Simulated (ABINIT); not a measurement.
# GeH2 (P-3m1): zone-centre phonons, part 2 of 4

Which modes does GeH2 (P-3m1) have at the zone centre?

ABINIT 10.8.3; DFT LDA, scalar-relativistic, plane waves, HGH norm-conserving pseudopotentials.

So far: The structure; A probe with smearing; Rough relaxation. The relaxed cell has a = 3.137, c = 3.191 Å (conventional setting).

The structure was built from a prototype and need not be the compound's stable phase.

## Step 5: Relaxing the cell and atoms

The harmonic expansion needs vanishing forces, and a free crystal bears no stress, so cell and atoms are brought to rest. Stress is more sensitive to the basis than forces are: the last 3 Ha under the cutoff are smoothed with ecutsm, and the cutoff is raised above that of the later runs.

Contents of relax.abi:

```
# relaxation
ionmov 2
optcell 2
dilatmx 1.08
ntime 40
tolmxf 1.0d-05
tolvrs 1.0d-14
prtwf 0
prtden 0
chksymtnons 0

# basis, mesh and filling
ecut 43.0
ecutsm 3.0
ixc 7
ngkpt 9 9 8
nshiftk 1
shiftk 0.0 0.0 0.0
istwfk *1
occopt 6
tsmear 0.01
nband 8
nstep 100
diemac 1000000.0
prtebands 0
prtgsr 0

# cell and atoms
acell 3*1.0 Angstrom
rprim 
    3.136845364 0.0 0.0
    -1.568422682 2.716587773 0.0
    0.0 0.0 3.19101445
ntypat 2
znucl 32 1
natom 3
typat 1 2 2
xred 
    0.0 0.0 0.0
    1/3 2/3 0.2375915864
    2/3 1/3 0.7624084136
pp_dirpath "./pseudo"
pseudos "Ge.hgh, H.hgh"
```

Launch:

```sh
$ OMP_NUM_THREADS=1 mpirun -n 4 abinit relax.abi > relax.log
```

Numbers of over 12 decimals in the logs are rounded to 6 here.

relax.abo, the main output file:

```text
[banners, grids, parts of the stress and lines that vanish by symmetry left out]
- input  file    -> relax.abi
- output file    -> relax.abo
- root for input  files -> relaxi
[...]
Symmetries : space group P-3 m 1 (#164); Bravais hP (primitive hexag.)
[...]
mpw =        3151          nfft =       64000          nkpt =          81
[...]
== DATASET  1 ==================================================================
[...]
cutoff_energies: {ecut:  43.0, pawecutdg:  -1.0, }
[...]
Exchange-correlation functional for the present dataset will be:
  LDA: Perdew-Wang 92 LSD fit to Ceperley-Alder data - ixc=7
[...]
ETOT  1  -5.074372    -5.074E+00 6.090E-02 3.051E+01
 ETOT  2  -5.086303    -1.193E-02 4.991E-03 4.353E-01
 ETOT  3  -5.086346    -4.293E-05 3.086E-04 1.152E-02
 ETOT  4  -5.086347    -1.365E-06 2.767E-04 4.533E-04
 ETOT  5  -5.086347    -3.167E-08 7.601E-05 1.357E-06
[...]
At SCF step    9       vres2   =  9.30E-15 < tolvrs=  1.00E-14 =>converged.
[...]
sigma(1 1)= -2.19402548E-05  sigma(3 2)=  0.00000000E+00
  sigma(2 2)= -2.19402548E-05  sigma(3 1)=  0.00000000E+00
  sigma(3 3)=  6.83070510E-05  sigma(2 1)=  0.00000000E+00
[...]
convergence: {deltae:  5.329E-15, res2:  9.298E-15, residm:  4.379E-06, diffor: null, }
etotal    :  -5.08634749E+00
[...]
ETOT  1  -5.086378    -5.086E+00 7.721E-03 1.141E-02
[...]
At SCF step    7       vres2   =  1.73E-15 < tolvrs=  1.00E-14 =>converged.
[...]
sigma(1 1)= -1.97756188E-05  sigma(3 2)=  0.00000000E+00
  sigma(2 2)= -1.97756188E-05  sigma(3 1)=  0.00000000E+00
  sigma(3 3)=  6.72359285E-05  sigma(2 1)=  0.00000000E+00
[...]
convergence: {deltae: -2.309E-14, res2:  1.728E-15, residm:  1.414E-08, diffor: null, }
etotal    :  -5.08637851E+00
[...]
ETOT  1  -5.086495    -5.086E+00 2.691E+02 8.882E+00
[...]
At SCF step    9       vres2   =  6.69E-17 < tolvrs=  1.00E-14 =>converged.
[...]
sigma(1 1)=  7.63284638E-06  sigma(3 2)=  0.00000000E+00
  sigma(2 2)=  7.63284635E-06  sigma(3 1)=  0.00000000E+00
  sigma(3 3)=  4.08502122E-05  sigma(2 1)=  0.00000000E+00
[...]
convergence: {deltae:  3.730E-14, res2:  6.691E-17, residm:  1.426E-08, diffor: null, }
etotal    :  -5.08713872E+00
[...]
ETOT  1  -5.086569    -5.087E+00 1.081E+02 7.606E+00
[...]
At SCF step    8       vres2   =  3.99E-15 < tolvrs=  1.00E-14 =>converged.
[...]
sigma(1 1)=  2.98790718E-05  sigma(3 2)=  0.00000000E+00
  sigma(2 2)=  2.98790718E-05  sigma(3 1)=  0.00000000E+00
  sigma(3 3)= -6.60041233E-05  sigma(2 1)=  0.00000000E+00
[...]
convergence: {deltae: -3.375E-14, res2:  3.990E-15, residm:  3.826E-02, diffor: null, }
etotal    :  -5.08713586E+00
[...]
ETOT  1  -5.086945    -5.087E+00 1.384E+01 4.497E+00
[...]
sigma(1 1)=  8.15021671E-06  sigma(3 2)=  0.00000000E+00
  sigma(2 2)=  8.15021668E-06  sigma(3 1)=  0.00000000E+00
[...]
convergence: {deltae:  1.776E-14, res2:  6.976E-15, residm:  1.276E-02, diffor: null, }
etotal    :  -5.08728423E+00
[...]
ETOT  1  -5.087308    -5.087E+00 6.743E-02 1.865E-01
[...]
convergence: {deltae: -3.642E-14, res2:  1.745E-16, residm:  2.669E-08, diffor: null, }
etotal    :  -5.08732165E+00
[...]
ETOT  1  -5.087327    -5.087E+00 6.042E-02 8.813E-02
[...]
convergence: {deltae: -2.043E-14, res2:  7.481E-17, residm:  9.322E-07, diffor: null, }
etotal    :  -5.08733348E+00
[...]
ETOT  1  -5.087341    -5.087E+00 1.131E-02 1.727E-03
[...]
convergence: {deltae:  6.306E-14, res2:  8.679E-16, residm:  2.188E-07, diffor: null, }
etotal    :  -5.08734077E+00
[...]
ETOT  1  -5.087367    -5.087E+00 5.135E-01 2.101E-01
[...]
convergence: {deltae:  8.882E-15, res2:  5.854E-16, residm:  3.786E-12, diffor: null, }
etotal    :  -5.08738220E+00
[...]
ETOT  1  -5.087393    -5.087E+00 3.670E+00 7.990E-03
[...]
convergence: {deltae: -7.372E-14, res2:  5.988E-15, residm:  1.143E-12, diffor: null, }
etotal    :  -5.08739340E+00
[...]
ETOT  1  -5.087423    -5.087E+00 1.175E+00 1.714E-01
[...]
convergence: {deltae: -1.599E-14, res2:  4.116E-16, residm:  5.684E-10, diffor: null, }
etotal    :  -5.08743790E+00
[...]
ETOT  1  -5.087444    -5.087E+00 1.754E-04 3.398E-02
[...]
convergence: {deltae:  2.398E-14, res2:  8.619E-15, residm:  4.059E-10, diffor: null, }
etotal    :  -5.08744850E+00
[...]
ETOT  1  -5.087450    -5.087E+00 1.970E-07 6.275E-03
[...]
At SCF step    7       vres2   =  1.56E-15 < tolvrs=  1.00E-14 =>converged.
[...]
sigma(2 2)= -8.40339153E-07  sigma(3 1)=  0.00000000E+00
  sigma(3 3)= -2.92540674E-07  sigma(2 1)=  0.00000000E+00
[...]
convergence: {deltae:  2.665E-14, res2:  1.556E-15, residm:  2.569E-12, diffor: null, }
etotal    :  -5.08745033E+00
[...]
ETOT  1  -5.087450    -5.087E+00 1.005E-06 3.150E-04
[...]
ETOT  6  -5.087450    -1.688E-14 5.473E-12 1.196E-13
 ETOT  7  -5.087450    -1.599E-14 1.209E-12 3.426E-16
 At SCF step    7       vres2   =  3.43E-16 < tolvrs=  1.00E-14 =>converged.
[...]
sigma(1 1)=  8.66079709E-08  sigma(3 2)=  0.00000000E+00
  sigma(2 2)=  8.66079360E-08  sigma(3 1)=  0.00000000E+00
  sigma(3 3)=  5.69628915E-08  sigma(2 1)=  0.00000000E+00
[...]
convergence: {deltae: -1.599E-14, res2:  3.426E-16, residm:  1.209E-12, diffor: null, }
etotal    :  -5.08745040E+00
[...]
At Broyd/MD step  14, gradients are converged :
[...]
sigma(1 1)=  8.66079709E-08  sigma(3 2)=  0.00000000E+00
  sigma(2 2)=  8.66079360E-08  sigma(3 1)=  0.00000000E+00
  sigma(3 3)=  5.69628915E-08  sigma(2 1)=  0.00000000E+00
[...]
- sigma(1 1)=  2.54809448E-03  sigma(3 2)=  0.00000000E+00
- sigma(2 2)=  2.54809345E-03  sigma(3 1)=  0.00000000E+00
- sigma(3 3)=  1.67590613E-03  sigma(2 1)=  0.00000000E+00
[...]
fcart     -0.0000000000E+00 -6.7540885576E-29 -0.0000000000E+00
           strten      8.6607970928E-08  8.6607935962E-08  5.6962891502E-08
================================================================================

[key lines of the parts left out:]
pressure_GPa:  -2.2574E-03
Total energy (etotal) [Ha]= -5.08745040292766E+00
```

The job ended after 2.6 min (4 MPI ranks of Arm Neoverse V1, shared host).

Relaxation path:

```csv
step,energy less that of the first step (eV),largest force (eV/Å),volume (Å³)
1,0.0000,0.0252,27.19
2,-0.0008,0.0256,27.17
3,-0.0215,0.0496,26.33
4,-0.0215,0.1348,25.39
5,-0.0255,0.0717,25.98
6,-0.0265,0.0822,25.82
7,-0.0268,0.0875,25.68
8,-0.0270,0.0836,25.65
9,-0.0282,0.0436,25.48
10,-0.0285,0.0343,25.48
11,-0.0297,0.0020,25.56
12,-0.0300,0.0065,25.66
13,-0.0300,0.0022,25.72
14,-0.0300,0.0003,25.72
```

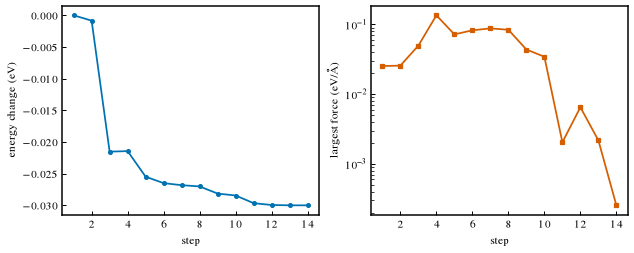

Energy and largest force along the relaxation.

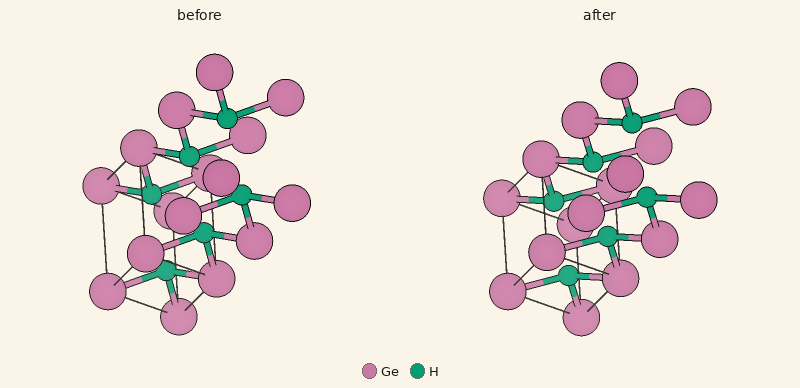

The structure before and after the relaxation, drawn at the same scale. Bonds to atoms that aren't drawn are left out.

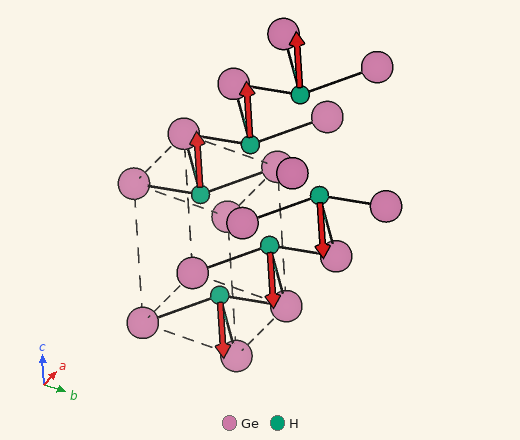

Displacements in the relaxation, exaggerated, measured against the changing cell; the longest in the cell stands for 0.06 Å. Bonds to atoms that aren't drawn are left out. 3×1×1 cells are drawn. Some periodic images of atoms are drawn too.

```csv
"conventional cell, symmetrised",before,after,change
a (Å),3.137,3.248,+3.5 %
b (Å),3.137,3.248,+3.5 %
c (Å),3.191,2.815,-11.8 %
volume (Å³/atom),9.06,8.57,-5.4 %
```

The atoms that moved most (Å, as changes of fractional coordinates times the final cell):

```csv
atom,dx,dy,dz,length
H2,0.000,0.000,-0.055,0.055
H3,0.000,0.000,0.055,0.055
```

The relaxed structure:

```xyz
3
Lattice="3.2480 0.0000 0.0000 -1.6240 2.8129 0.0000 0.0000 0.0000 2.8154" Properties=species:S:1:pos:R:3 pbc="T T T"
Ge    0.0000    0.0000    0.0000
H     0.0000    1.8753    0.6135
H     1.6240    0.9376    2.2019
```

This step gave:

| Property | Result |
| --- | --- |
| volume per atom | 8.574 Å³ |
| pressure | -0.002257 GPa |

The volume changes by -5.4 % in this run and stands -50.6 % from the first cell.

## Step 6: Ground state

The response is built on these wavefunctions, so the potential is converged far more tightly than an energy would need. Smearing stays on, as the first look found no gap above 0.3 eV.

Contents of gs.abi:

```
# ground state
tolvrs 1.0d-16
prtden 1
prtwf 1

# basis, mesh and filling
ecut 35.0
ixc 7
ngkpt 9 9 8
nshiftk 1
shiftk 0.0 0.0 0.0
istwfk *1
occopt 6
tsmear 0.01
nband 8
nstep 100
diemac 1000000.0
prtebands 0
prtgsr 0

# cell and atoms
acell 3*1.0 Angstrom
rprim 
    3.248041898 0.0 0.0
    -1.624020949 2.812886796 0.0
    0.0 0.0 2.815448619
ntypat 2
znucl 32 1
natom 3
typat 1 2 2
xred 
    0.0 0.0 0.0
    1/3 2/3 0.2179208027
    2/3 1/3 0.7820791973
pp_dirpath "./pseudo"
pseudos "Ge.hgh, H.hgh"
```

Launch:

```sh
$ OMP_NUM_THREADS=1 mpirun -n 4 abinit gs.abi > gs.log
```

gs.abo, the main output file:

```text
[banners, grids, parts of the stress and lines that vanish by symmetry left out]
- input  file    -> gs.abi
- output file    -> gs.abo
- root for input  files -> gsi
[...]
Symmetries : space group P-3 m 1 (#164); Bravais hP (primitive hexag.)
[...]
mpw =        1737          nfft =       38880          nkpt =          81
[...]
== DATASET  1 ==================================================================
[...]
cutoff_energies: {ecut:  35.0, pawecutdg:  -1.0, }
[...]
Exchange-correlation functional for the present dataset will be:
  LDA: Perdew-Wang 92 LSD fit to Ceperley-Alder data - ixc=7
[...]
ETOT  1  -5.077414    -5.077E+00 3.231E-02 1.937E+01
 ETOT  2  -5.086369    -8.955E-03 1.096E-03 4.187E-01
 ETOT  3  -5.086436    -6.695E-05 9.080E-05 7.532E-03
 ETOT  4  -5.086438    -1.573E-06 4.189E-05 2.298E-04
 ETOT  5  -5.086438    -2.567E-08 4.499E-06 4.606E-07
[...]
ETOT  9  -5.086438    -7.194E-14 1.377E-08 2.551E-16
 ETOT 10  -5.086438     4.174E-14 2.584E-08 2.932E-18
 At SCF step   10       vres2   =  2.93E-18 < tolvrs=  1.00E-16 =>converged.
[...]
sigma(1 1)=  2.35795339E-05  sigma(3 2)=  0.00000000E+00
  sigma(2 2)=  2.35795342E-05  sigma(3 1)=  0.00000000E+00
  sigma(3 3)=  2.57411510E-05  sigma(2 1)=  0.00000000E+00
[...]
convergence: {deltae:  4.174E-14, res2:  2.932E-18, residm:  2.584E-08, diffor: null, }
etotal    :  -5.08643769E+00
[...]
sigma(1 1)=  2.35795339E-05  sigma(3 2)=  0.00000000E+00
  sigma(2 2)=  2.35795342E-05  sigma(3 1)=  0.00000000E+00
  sigma(3 3)=  2.57411510E-05  sigma(2 1)=  0.00000000E+00
[...]
- sigma(1 1)=  6.93733839E-01  sigma(3 2)=  0.00000000E+00
- sigma(2 2)=  6.93733846E-01  sigma(3 1)=  0.00000000E+00
- sigma(3 3)=  7.57330809E-01  sigma(2 1)=  0.00000000E+00
[...]
fcart     -3.5095273594E-28 -1.0131132829E-27 -0.0000000000E+00
           strten      2.3579533926E-05  2.3579534162E-05  2.5741150993E-05
================================================================================

[key lines of the parts left out:]
pressure_GPa:  -7.1493E-01
```

Elapsed: 8.9 s, on 4 MPI ranks; 35 s of CPU time.

Read from the output:

| Quantity | Value |
| --- | --- |
| pressure | -0.7149 GPa |

The cell stands at -0.71 GPa: the relaxation ran with a smoothed and higher cutoff, and the difference is a stress of the finite basis.

(Continued in part 3 of 4.)

[Host names and launcher messages were left out of these logs when they were recorded.]

[Logs are printed without paths, hosts, clocks, repeated set-up lines and the standing remarks that a program may print on its own settings, such as how far it seeks lower states.]

[Hosts, paths, dates, database ids (printed as entryN), source tags and the programs' standing remarks are cut or masked in the printed files.]
